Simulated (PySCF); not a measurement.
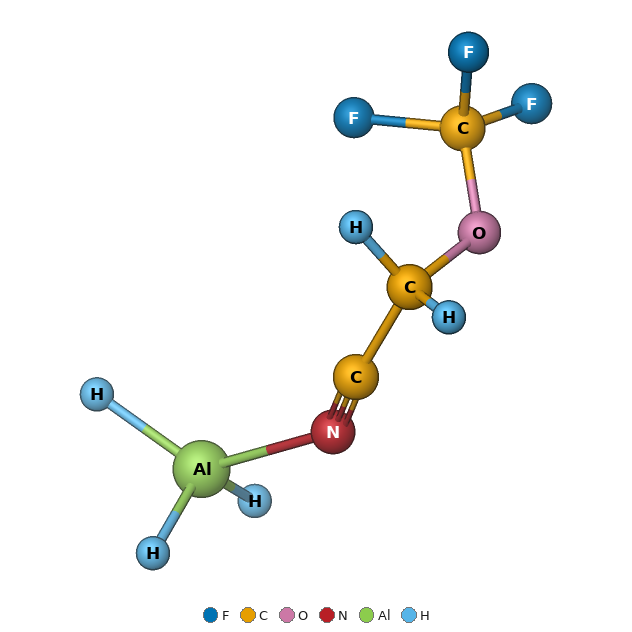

Geometry: a frame of a GFN2-xTB molecular-dynamics simulation, not a minimum. Method: PBE0/pcSseg-1, gas phase (PySCF 2.14.0).

Computed properties:

The species is C₃H₅AlF₃NO (`FC(F)(F)OCC#[N+][AlH3-]`).
- dipole moment: 8.09 D
- HOMO energy (Kohn–Sham orbital): −6.86 eV
- LUMO energy (Kohn–Sham orbital): −2.90 eV
- HOMO–LUMO gap: 3.96 eV

Time and hardware: the PBE0/pcSseg-1 NMR shielding run behind this (14 atoms in its input) took 73 s of wall time on one thread (processor not recorded).
